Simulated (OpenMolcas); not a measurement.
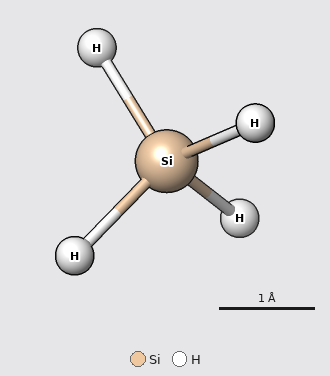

Figure 1. The structure as given in the input (ball-and-stick view, seen at a tilt). Bond lengths as drawn: H–Si 1.48 Å.

**SiH4: excited-state calculation (part 1 of 3)**

SiH4, SMILES [SiH4], computed with NEVPT2/ANO-RCC-VDZP, DKH2 (OpenMolcas 26.06).

The geometry comes from this level: PBE0-D4/def2-TZVP.

Input:
```
&GATEWAY
 Coord
 5
 bohr
 Si     0.00000000     0.00000000    -0.00018897
 H      1.82849900    -1.30088746     1.68355700
 H     -2.51522547     0.08484870     1.23966034
 H     -0.19861022    -1.39896425    -2.42376273
 H      0.88533669     2.61500301    -0.49926564
 Basis=ANO-RCC-VDZP
 Group=NoSym
 RICD

&SEWARD

&RASSCF
 FileOrb=$CurrDir/step2.RasOrb
 Spin=1
 Nactel=6 0 0
 Inactive=6
 Ras2=6
 CIRoot=4 4 1
 OrbListing=Nothing
 OrbAppear=Compact

&CASPT2
 PC-NEVPT2
 Multistate=all
```

Machine: 1 thread of Intel Xeon @ 2.50GHz (Skylake/Cascade Lake), 176 GiB of memory available, shared host.

Launched with:
```bash
export MOLCAS_MEM=1860
pymolcas step6.inp > step6.log
```

Output:
```
--- Start Module: gateway ---

                                              &GATEWAY

                       available to each process: 1.9 GB of memory, 1 thread

++    Symmetry information:
      ---------------------

                    Character Table for C1

                             E
                    a        1  x, y, xy, Rz, z, xz, Ry, yz, Rx, I
--

++    Basis set information:
      ----------------------

      Basis set label: SI.ANO-RCC...4S3P1D.

      Electronic valence basis set:
      ------------------
      Associated Effective Charge  14.000000 au
      Associated Actual Charge     14.000000 au
      Nuclear Model: Point charge

      Shell  nPrim  nBasis  Cartesian Spherical Contaminant
         s      17       4        X
         p      12       3        X
         d       5       1                 X

      Basis set label: H.ANO-RCC...2S1P.

      Electronic valence basis set:
      ------------------
      Associated Effective Charge   1.000000 au
      Associated Actual Charge      1.000000 au
      Nuclear Model: Point charge

      Shell  nPrim  nBasis  Cartesian Spherical Contaminant
         s       8       2        X
         p       4       1        X
--

++    Molecular structure info:
      -------------------------

                    ************************************************
                    **** Cartesian Coordinates / bohr, angstrom ****
                    ************************************************

     Center  Label                x              y              z                     x              y              z
        1      SI1              0.000000       0.000000      -0.000189              0.000000       0.000000      -0.000100
        2      H2               1.828499      -1.300887       1.683557              0.967600      -0.688400       0.890900
        3      H3              -2.515225       0.084849       1.239660             -1.331000       0.044900       0.656000
        4      H4              -0.198610      -1.398964      -2.423763             -0.105100      -0.740300      -1.282600
        5      H5               0.885337       2.615003      -0.499266              0.468500       1.383800      -0.264200

                    ***************************************
                    *    InterNuclear Distances / bohr    *
                    ***************************************

               1 SI1           2 H2            3 H3            4 H4            5 H5
    1 SI1      0.000000
    2 H2       2.805480        0.000000
    3 H3       2.805492        4.580966        0.000000
    4 H4       2.805398        4.581361        4.581384        0.000000
    5 H5       2.805555        4.581317        4.581415        4.581546        0.000000

                    *******************************************
                    *    InterNuclear Distances / angstrom    *
                    *******************************************

               1 SI1           2 H2            3 H3            4 H4            5 H5
    1 SI1      0.000000
    2 H2       1.484596        0.000000
    3 H3       1.484602        2.424143        0.000000
    4 H4       1.484553        2.424352        2.424364        0.000000
    5 H5       1.484636        2.424329        2.424381        2.424450        0.000000

                    **************************************
                    *    Valence Bond Angles / degree    *
                    **************************************
                          Atom centers                 Phi
                      2 H2       1 SI1      3 H3       109.46
                      2 H2       1 SI1      4 H4       109.47
                      2 H2       1 SI1      5 H5       109.47
                      3 H3       1 SI1      4 H4       109.48
                      3 H3       1 SI1      5 H5       109.47
                      4 H4       1 SI1      5 H5       109.48
--

            Nuclear Potential Energy             21.27058828 au

--- Stop Module: gateway /rc=_RC_ALL_IS_WELL_ ---

--- Start Module: seward ---

                                              &SEWARD

                       available to each process: 1.9 GB of memory, 1 thread

               SEWARD will generate:
                  Multipole Moment integrals up to order  2
                  Kinetic Energy integrals
                  Nuclear Attraction integrals (point charge)
                  One-Electron Hamiltonian integrals
                  Velocity integrals
                  Relativistic Douglas-Kroll-Hess integrals:
                    - Parametrization         : EXP
                    - DKH order of Hamiltonian: 2
                    - DKH order of Properties : 0
                         - multipole moment operators
                         - electric potential operators
                         - contact operators
                  Orbital angular momentum around (  0.0000   0.0000  -0.0002 )
                  Velocity quadrupole around (  0.0000   0.0000  -0.0002 )
                  Atomic mean-field integrals
                  RI decomposed two-electron repulsion integrals stored Cholesky style
                   - acCD auxiliary basis
                   - CD Threshold:   1.00E-04

                   Integrals are discarded if absolute value <: 1.00E-14
                   Integral cutoff threshold is set to       <: 1.00E-16

            Nuclear Potential Energy             21.27058828 au

      Basis set specifications :
      Symmetry species         a
      Basis functions           38

--- Stop Module: seward /rc=_RC_ALL_IS_WELL_ ---
--- Module seward spent 1 second ---

--- Start Module: rasscf ---

                                              &RASSCF

                       available to each process: 1.9 GB of memory, 1 thread

      Header of the ONEINT file:
      --------------------------

      OrdInt status: non-squared

      Cartesian coordinates in angstrom:
      -----------------------------------------------------
      No.  Label        X            Y            Z
      -----------------------------------------------------
       1   SI1        0.00000000   0.00000000  -0.00010000
       2   H2         0.96760000  -0.68840000   0.89090000
       3   H3        -1.33100000   0.04490000   0.65600000
       4   H4        -0.10510000  -0.74030000  -1.28260000
       5   H5         0.46850000   1.38380000  -0.26420000
      -----------------------------------------------------
      Nuclear repulsion energy =   21.27058828

++    Wave function specifications:
      -----------------------------

      Number of closed shell electrons          12
      Number of electrons in active shells       6
      Max number of holes in RAS1 space          0
      Max nr of electrons in RAS3 space          0
      Number of inactive orbitals                6
      Number of active orbitals                  6
      Number of secondary orbitals              26
      Spin quantum number                      0.0
      State symmetry                             1
--

++    Orbital specifications:
      -----------------------

      Symmetry species                           1
                                                 a
      Frozen orbitals                            0
      Inactive orbitals                          6
      Active orbitals                            6
      RAS1 orbitals                              0
      RAS2 orbitals                              6
      RAS3 orbitals                              0
      Secondary orbitals                        26
      Deleted orbitals                           0
      Number of basis functions                 38
--

++    CI expansion specifications:
      ----------------------------

      Number of CSFs                           175
      Number of spin combinations              210
      Number of determinants                   400
      Number of root(s) required                 4
      Root chosen for geometry opt.              4
      CI roots used                              1     2     3     4
      weights                                0.250 0.250 0.250 0.250
      highest root included in the CI            4
      max. size of the explicit Hamiltonian    175
--

++    Optimization specifications:
      ----------------------------

      RASSCF algorithm: LK RI/DF
      Maximum number of macro iterations       200
      Maximum number of SX iterations          100
      Threshold for RASSCF energy            1.000E-08
      Threshold for max MO rotation          1.000E-01
      Threshold for max BLB element          1.000E-04
      Level shift parameter                  5.000E-01
      Make Quasi-Newton update
--

      The MO-coefficients are taken from the file:
      step2.RasOrb
      Title: RASSCF average (pseudo-natural) orbitals

      Total molecular charge    0.00

      ************************************************************************************************************************
      *                                            Wave function control section                                             *
      ************************************************************************************************************************

                                         RASSCF iterations: Energy and convergence statistics
                                         ----------------------------------------------------

          iter iter root      energy       change     param      element    value   shift minimum  type update hh:mm:ss
 Nr of preliminary CI iterations:   1
        1   1    4    0  -291.59732551    0.00E+00   3.60E-05    7  17 1 -5.48E-06   0.30   0.00    SX    NO    0:00:00
        2   1    3    0  -291.59732551   -7.91E-10   2.17E-05    7  17 1 -2.53E-06   0.30   0.00    SX    NO    0:00:00
        3   1    3    0  -291.59732551   -2.74E-10   1.69E-05   10  15 1  1.30E-06   0.30   0.00    SX    NO    0:00:00
        4   1    3    0  -291.59732551   -1.29E-10   1.34E-05   10  15 1  1.01E-06   0.30   0.00    SX    NO    0:00:00
      Convergence after  4 iterations
        5   1    3    0  -291.59732551   -7.00E-11   1.34E-05   10  15 1  7.82E-07   0.30   0.00    SX    NO    0:00:00

      ************************************************************************************************************************
                                                      Wave function printout:
                       occupation of active orbitals, and spin coupling of open shells (u,d: Spin up or down)
      ************************************************************************************************************************

      Note: transformation to natural orbitals
      has been made, which may change the order of the CSFs.

      printout of CI-coefficients larger than  0.05 for root  1
      energy=    -291.874056
      conf/sym  111111     Coeff  Weight
             1  222000  -0.99035 0.98080
             7  2u200d   0.05673 0.00322
            34  202002   0.07751 0.00601

      printout of CI-coefficients larger than  0.05 for root  2
      energy=    -291.519956
      conf/sym  111111     Coeff  Weight
             3  22u0d0   0.55565 0.30875
             6  2u20d0  -0.80665 0.65068
            12  220ud0  -0.06487 0.00421
            33  2020ud  -0.10393 0.01080
            39  ud20ud   0.05591 0.00313

      printout of CI-coefficients larger than  0.05 for root  3
      energy=    -291.503346
      conf/sym  111111     Coeff  Weight
             3  22u0d0  -0.80474 0.64761
             6  2u20d0  -0.55779 0.31113
            12  220ud0   0.06421 0.00412
            21  2ud0ud   0.08313 0.00691
            49  2uu0dd   0.07365 0.00542
            79  20u0d2   0.06956 0.00484

      printout of CI-coefficients larger than  0.05 for root  4
      energy=    -291.491944
      conf/sym  111111     Coeff  Weight
             4  22u00d  -0.05445 0.00297
             5  2u2d00  -0.97822 0.95691
            20  2udu0d   0.08220 0.00676
            32  202u0d  -0.11725 0.01375
            38  ud2u0d   0.07349 0.00540

      Natural orbitals and occupation numbers for root  1
      sym 1:   1.997745   1.981553   1.992971   0.008181   0.000686   0.018865

      Natural orbitals and occupation numbers for root  2
      sym 1:   1.993555   1.034014   1.960716   0.011290   0.970751   0.029673

      Natural orbitals and occupation numbers for root  3
      sym 1:   1.992297   1.950437   1.017121   0.016532   0.998185   0.025428

      Natural orbitals and occupation numbers for root  4
      sym 1:   1.992381   0.964586   1.978493   1.037460   0.001251   0.025829

      ************************************************************************************************************************
      *                                                    Final results                                                     *
      ************************************************************************************************************************

++    Final optimization conditions:
      ------------------------------

      Average CI energy                            -291.59732551
      RASSCF energy for state  4                   -291.49194418
      Super-CI energy                                -0.00000000
      RASSCF energy change                           -0.00000000
      Max change in MO coefficients               1.570E-05
      Max non-diagonal density matrix element     1.335E-05
      Maximum BLB matrix element                  7.824E-07
      (orbital pair  10,  15 in symmetry   1)
      Norm of electronic gradient            7.358E-02
--

      Final state energy(ies):
      ------------------------

::    RASSCF root number  1 Total energy:   -291.87405628
::    RASSCF root number  2 Total energy:   -291.51995586
::    RASSCF root number  3 Total energy:   -291.50334572
::    RASSCF root number  4 Total energy:   -291.49194418
      Von Neumann Entropy (Root   1) =  0.11980

      Mulliken population analysis for root number:  1
      -----------------------------------------------

++    Molecular charges:
      ------------------

      Mulliken charges per centre
      ---------------------------

                SI1     H2      H3      H4      H5
      Total   13.5112  1.1479  1.1253  1.1077  1.1079

      N-E      0.4888 -0.1479 -0.1253 -0.1077 -0.1079

      Total electronic charge=   18.000000

      Total            charge=   -0.000000
--

      Expectation values of various properties for root number:  1
      -----------------------------------------------------------

++    Molecular properties:
      ---------------------
```

Run time: the OpenMolcas run behind this (5 atoms in its input) took 6.3 s (wall time) on one thread of Intel Xeon Platinum 8259CL (Skylake/Cascade Lake). The machine was shared, so the time is rough.
